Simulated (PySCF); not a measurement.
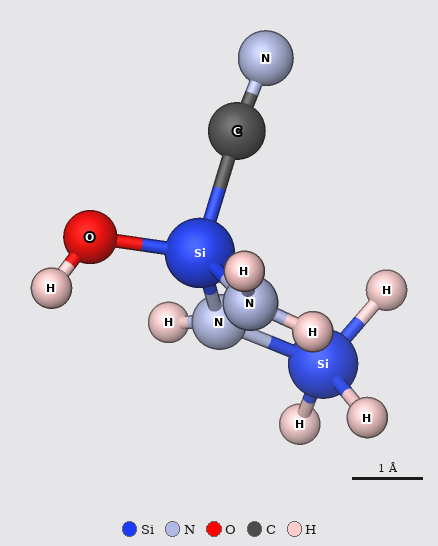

Figure 1. The starting structure (ball-and-stick view, seen at a tilt). Bond lengths as drawn: C–N 1.15 Å, C–Si 1.87 Å, H–N 0.98 to 1.02 Å, H–O 0.98 Å, H–Si 1.46 to 1.49 Å, N–Si 1.71 to 1.72 Å and O–Si 1.62 Å.

## Run report: CH₇N₃OSi₂, geometry relaxation (part 1 of 2)

System: CH₇N₃OSi₂.
Method: PBE0-D3(BJ)/def2-SVP geometry optimisation, gas phase (PySCF 2.14.0).

### Input file
```
{"job": {"xc": "PBE0", "basis": "def2-SVP", "d3": "d3bj", "grid": 2, "kind": "geom", "shake": 0.01}, "charge": 0, "multiplicity": 1}
Si    -0.425576     0.655731    -0.508846
N     -0.633312    -0.791529     0.377428
Si     0.569012    -1.791319     1.090747
O     -1.837339     1.362482    -0.891880
N      0.519523     1.734967     0.423262
C      0.250526     0.325702    -2.217962
N      0.744585     0.087665    -3.228346
H     -1.502186    -1.230938     0.234493
H      1.495319    -2.339124     0.110617
H      1.348652    -0.955386     2.040875
H     -0.157562    -2.843384     1.806206
H     -2.400290     1.754454    -0.198630
H      0.725771     2.657298     0.048787
H      1.296399     1.358774     0.927658
```

The first line tells a small driver script what to run in PySCF; the rest is the geometry in Å.

Hardware: 1 CPU thread, shared host.

Launched with:
```bash
OMP_NUM_THREADS=1 python <driver script> task.json out
```

### Log
```
step   0  E = -859.95123343  max force = 0.028507
step   1  E = -859.95665179  max force = 0.006865
step   2  E = -859.95734698  max force = 0.001966
step   3  E = -859.95759373  max force = 0.002478
step   4  E = -859.95776900  max force = 0.001875
step   5  E = -859.95804186  max force = 0.002538
step   6  E = -859.95821840  max force = 0.002368
step   7  E = -859.95834646  max force = 0.001693
step   8  E = -859.95844640  max force = 0.001871
step   9  E = -859.95855219  max force = 0.001642
step  10  E = -859.95863121  max force = 0.002113
step  11  E = -859.95867355  max force = 0.001429
step  12  E = -859.95870373  max force = 0.000625
step  13  E = -859.95871593  max force = 0.000572
step  14  E = -859.95872556  max force = 0.000614
step  15  E = -859.95873377  max force = 0.000526
step  16  E = -859.95873930  max force = 0.000402
optimisation converged
```

### Trajectory as extended XYZ (Å, eV, eV/Å), 17 frames, from step=0 to step=16
```
14
Properties=species:S:1:pos:R:3:forces:R:3 step=0 energy=-23400.46497
Si   -0.4256    0.6557   -0.5089    0.0820   0.4268   0.2218
N    -0.6333   -0.7915    0.3774    0.9944   0.8534  -0.1771
Si    0.5690   -1.7913    1.0908    0.0531   0.2771   0.5306
O    -1.8373    1.3625   -0.8919   -1.3365   0.5718   0.1297
N     0.5195    1.7350    0.4233   -0.3247   0.0902  -0.4964
C     0.2505    0.3257   -2.2180   -0.3889   0.1522   1.2870
N     0.7446    0.0877   -3.2283    0.5452  -0.2545  -1.1974
H    -1.5022   -1.2309    0.2345   -1.4659  -0.7027  -0.3146
H     1.4953   -2.3391    0.1106    0.5125  -0.4038  -0.4475
H     1.3486   -0.9554    2.0409    0.1880   0.0199   0.1504
H    -0.1576   -2.8434    1.8062   -0.1023  -0.4643   0.2672
H    -2.4003    1.7545   -0.1986    0.5664  -0.3400  -0.4433
H     0.7258    2.6573    0.0488    0.0738  -0.1259   0.0088
H     1.2964    1.3588    0.9277    0.6027  -0.1001   0.4807
14
Properties=species:S:1:pos:R:3:forces:R:3 step=1 energy=-23400.61241
Si   -0.5115    0.7542   -0.4372    0.3530  -0.1907  -0.1092
N    -0.6019   -0.8368    0.2114   -0.2132   0.0732   0.1886
Si    0.6061   -1.8595    0.9433    0.0990  -0.1000   0.0331
O    -1.9846    1.4320   -0.7305    0.1845  -0.1342  -0.1727
N     0.5137    1.7131    0.5382   -0.0453   0.0490  -0.0071
C     0.2149    0.5670   -2.1481   -0.1098   0.0495  -0.1729
N     0.7224    0.3568   -3.1705   -0.0068   0.0599   0.0683
H    -1.4626   -1.3217   -0.0343    0.0210  -0.0016  -0.0422
H     1.5527   -2.4718   -0.0400   -0.0125   0.0203  -0.0077
H     1.4248   -1.0621    1.9115   -0.0504   0.0285  -0.0421
H    -0.0885   -2.9654    1.6697   -0.0073   0.0540  -0.0040
H    -2.4531    1.7755    0.0304   -0.1218   0.0981   0.2386
H     0.8172    2.6105    0.1745    0.0171   0.0137   0.0100
H     1.2469    1.2910    1.0992   -0.1074  -0.0196   0.0193
14
Properties=species:S:1:pos:R:3:forces:R:3 step=2 energy=-23400.63133
Si   -0.4927    0.7310   -0.4516    0.0813  -0.0674  -0.0754
N    -0.6232   -0.8519    0.2088   -0.0179   0.0728   0.1011
Si    0.6037   -1.8470    0.9479    0.0136  -0.0922   0.0144
O    -1.9593    1.4242   -0.7304   -0.0946   0.0322  -0.0085
N     0.5159    1.6850    0.5434    0.0228   0.0176  -0.0487
C     0.2080    0.5789   -2.1787   -0.0575  -0.0121   0.0025
N     0.7052    0.3994   -3.2114    0.0019   0.0495   0.0080
H    -1.4830   -1.3372   -0.0386    0.0383   0.0201  -0.0483
H     1.5515   -2.4621   -0.0315   -0.0016   0.0006   0.0015
H     1.4078   -1.0046    1.8862   -0.0013   0.0132  -0.0083
H    -0.0735   -2.9392    1.7065    0.0045   0.0097   0.0121
H    -2.4199    1.7658    0.0433    0.0370  -0.0177  -0.0057
H     0.8315    2.5850    0.1960    0.0165  -0.0190   0.0074
H     1.2245    1.2554    1.1277   -0.0430  -0.0072   0.0478
14
Properties=species:S:1:pos:R:3:forces:R:3 step=3 energy=-23400.63804
Si   -0.4783    0.7262   -0.4683    0.0141   0.0154   0.0435
N    -0.5999   -0.8506    0.2081    0.0223  -0.0046   0.0309
Si    0.6023   -1.8659    0.9656    0.0033   0.0507  -0.0113
O    -1.9554    1.4065   -0.7296   -0.1274   0.0319   0.0165
N     0.5167    1.6891    0.5311    0.0549   0.0067  -0.0748
C     0.1951    0.6085   -2.2074   -0.0136  -0.0511   0.0532
N     0.6801    0.4644   -3.2510    0.0029   0.0397  -0.0197
H    -1.4589   -1.3307   -0.0486   -0.0156  -0.0162  -0.0552
H     1.5452   -2.5094    0.0003   -0.0071  -0.0159   0.0013
H     1.4121   -1.0185    1.8934    0.0207  -0.0002   0.0048
H    -0.1001   -2.9305    1.7387   -0.0040  -0.0033   0.0054
H    -2.4045    1.7387    0.0559    0.0506  -0.0304  -0.0472
H     0.8349    2.5903    0.1901    0.0239  -0.0185   0.0065
H     1.2072    1.2645    1.1394   -0.0252  -0.0043   0.0462
14
Properties=species:S:1:pos:R:3:forces:R:3 step=4 energy=-23400.64281
Si   -0.4764    0.7202   -0.4765   -0.0644   0.0895   0.0964
N    -0.6018   -0.8526    0.2064    0.0398  -0.0405  -0.0033
Si    0.6034   -1.8600    0.9718   -0.0259   0.0575  -0.0126
O    -1.9574    1.4000   -0.7330   -0.0455  -0.0061   0.0002
N     0.5230    1.6748    0.5262    0.0564  -0.0017  -0.0868
C     0.1846    0.6199   -2.2187    0.0289  -0.0483   0.0276
N     0.6644    0.5050   -3.2682   -0.0023   0.0240  -0.0203
H    -1.4560   -1.3354   -0.0628    0.0039  -0.0248  -0.0327
H     1.5395   -2.5209    0.0119   -0.0056  -0.0163   0.0008
H     1.4196   -0.9983    1.8817    0.0116  -0.0091  -0.0020
H    -0.0981   -2.9098    1.7654    0.0028  -0.0089   0.0086
H    -2.3960    1.7270    0.0595    0.0076  -0.0046  -0.0102
H     0.8654    2.5682    0.1898    0.0236  -0.0117  -0.0005
H     1.1825    1.2444    1.1642   -0.0308   0.0010   0.0347
14
Properties=species:S:1:pos:R:3:forces:R:3 step=5 energy=-23400.65024
Si   -0.4781    0.7161   -0.4848   -0.1305   0.1219   0.1163
N    -0.6005   -0.8547    0.2045    0.0203  -0.0455  -0.0585
Si    0.6044   -1.8534    0.9818   -0.0312   0.0409  -0.0079
O    -1.9688    1.3875   -0.7352    0.0820  -0.0572   0.0315
N     0.5387    1.6586    0.5100    0.0426  -0.0071  -0.0796
C     0.1674    0.6391   -2.2311    0.0665  -0.0060  -0.0142
N     0.6384    0.5768   -3.2891   -0.0097  -0.0102  -0.0115
H    -1.4405   -1.3473   -0.0935    0.0198  -0.0244   0.0073
H     1.5221   -2.5519    0.0308   -0.0052  -0.0127  -0.0024
H     1.4397   -0.9753    1.8580   -0.0013  -0.0091  -0.0042
H    -0.0959   -2.8750    1.8131    0.0075  -0.0074   0.0077
H    -2.3929    1.7071    0.0678   -0.0381   0.0193   0.0052
H     0.9357    2.5277    0.1719    0.0107  -0.0068  -0.0110
H     1.1268    1.2272    1.2134   -0.0333   0.0043   0.0215
14
Properties=species:S:1:pos:R:3:forces:R:3 step=6 energy=-23400.65504
Si   -0.4825    0.7170   -0.4845   -0.1218   0.0679   0.0577
N    -0.6010   -0.8561    0.2029    0.0001  -0.0240  -0.0771
Si    0.6048   -1.8493    0.9842   -0.0089   0.0103   0.0051
O    -1.9798    1.3786   -0.7312    0.1209  -0.0650   0.0525
N     0.5534    1.6506    0.4953    0.0352  -0.0105  -0.0396
C     0.1600    0.6505   -2.2328    0.0545   0.0476  -0.0197
N     0.6258    0.6212   -3.2944   -0.0107  -0.0358  -0.0025
H    -1.4278   -1.3587   -0.1161    0.0148  -0.0091   0.0301
H     1.5013   -2.5797    0.0366   -0.0057  -0.0056  -0.0040
H     1.4602   -0.9618    1.8304   -0.0083  -0.0052  -0.0042
H    -0.0896   -2.8486    1.8480    0.0057  -0.0027   0.0045
H    -2.4008    1.6960    0.0743   -0.0476   0.0229  -0.0015
H     0.9986    2.4916    0.1482    0.0005  -0.0018  -0.0154
H     1.0739    1.2313    1.2566   -0.0289   0.0110   0.0139
14
Properties=species:S:1:pos:R:3:forces:R:3 step=7 energy=-23400.65853
Si   -0.4861    0.7202   -0.4795   -0.0611  -0.0122  -0.0094
N    -0.6008   -0.8569    0.2014   -0.0054  -0.0033  -0.0640
Si    0.6054   -1.8500    0.9810    0.0150  -0.0101   0.0143
O    -1.9876    1.3702   -0.7234    0.0798  -0.0391   0.0482
N     0.5664    1.6492    0.4836    0.0263  -0.0171   0.0014
C     0.1603    0.6601   -2.2282    0.0218   0.0871  -0.0088
N     0.6233    0.6459   -3.2914   -0.0076  -0.0489   0.0045
H    -1.4198   -1.3659   -0.1272   -0.0037   0.0101   0.0352
H     1.4755   -2.6102    0.0317   -0.0050   0.0008  -0.0039
H     1.4836   -0.9588    1.7981   -0.0076   0.0003  -0.0030
H    -0.0824   -2.8282    1.8746    0.0005   0.0015   0.0003
H    -2.4161    1.6890    0.0777   -0.0294   0.0131  -0.0130
H     1.0494    2.4629    0.1235   -0.0042   0.0006  -0.0129
H     1.0255    1.2552    1.2957   -0.0194   0.0171   0.0110
14
Properties=species:S:1:pos:R:3:forces:R:3 step=8 energy=-23400.66125
Si   -0.4873    0.7229   -0.4737    0.0096  -0.0642  -0.0419
N    -0.6008   -0.8575    0.2000    0.0012   0.0042  -0.0363
Si    0.6070   -1.8535    0.9733    0.0250  -0.0164   0.0151
O    -1.9911    1.3625   -0.7162    0.0030  -0.0051   0.0208
N     0.5765    1.6490    0.4774    0.0182  -0.0221   0.0185
C     0.1658    0.6705   -2.2213   -0.0055   0.0962   0.0044
N     0.6278    0.6568   -3.2849   -0.0031  -0.0473   0.0062
H    -1.4204   -1.3672   -0.1255   -0.0205   0.0224   0.0301
H     1.4455   -2.6423    0.0188   -0.0026   0.0041  -0.0021
H     1.5107   -0.9608    1.7589   -0.0031   0.0028  -0.0020
H    -0.0730   -2.8097    1.8969   -0.0040   0.0031  -0.0028
H    -2.4329    1.6842    0.0765   -0.0029   0.0013  -0.0143
H     1.0881    2.4392    0.1049   -0.0041   0.0025  -0.0056
H     0.9808    1.2886    1.3325   -0.0114   0.0185   0.0099
14
Properties=species:S:1:pos:R:3:forces:R:3 step=9 energy=-23400.66412
Si   -0.4858    0.7247   -0.4676    0.0724  -0.0844  -0.0430
N    -0.6002   -0.8581    0.1990    0.0094   0.0026  -0.0079
Si    0.6101   -1.8610    0.9609    0.0231  -0.0108   0.0105
O    -1.9927    1.3517   -0.7098   -0.0795   0.0257  -0.0182
N     0.5879    1.6478    0.4736    0.0144  -0.0228   0.0137
C     0.1761    0.6880   -2.2127   -0.0196   0.0743   0.0153
N     0.6375    0.6667   -3.2763    0.0013  -0.0331   0.0042
H    -1.4288   -1.3621   -0.1113   -0.0311   0.0271   0.0214
H     1.3995   -2.6903   -0.0011    0.0004   0.0047  -0.0008
H     1.5522   -0.9685    1.6981    0.0024   0.0034  -0.0017
H    -0.0592   -2.7830    1.9268   -0.0072   0.0016  -0.0048
H    -2.4519    1.6761    0.0712    0.0226  -0.0087  -0.0042
H     1.1316    2.4094    0.0881   -0.0038   0.0069   0.0035
H     0.9203    1.3413    1.3787   -0.0047   0.0135   0.0120
```

Timing: the PBE0-D3(BJ)/def2-SVP geometry optimisation behind this (14 atoms in its input) took 3.2 min of wall time on one thread of Intel Xeon Platinum 8488C, with a peak memory of 0.81 GiB. The machine was shared, so the time is rough.
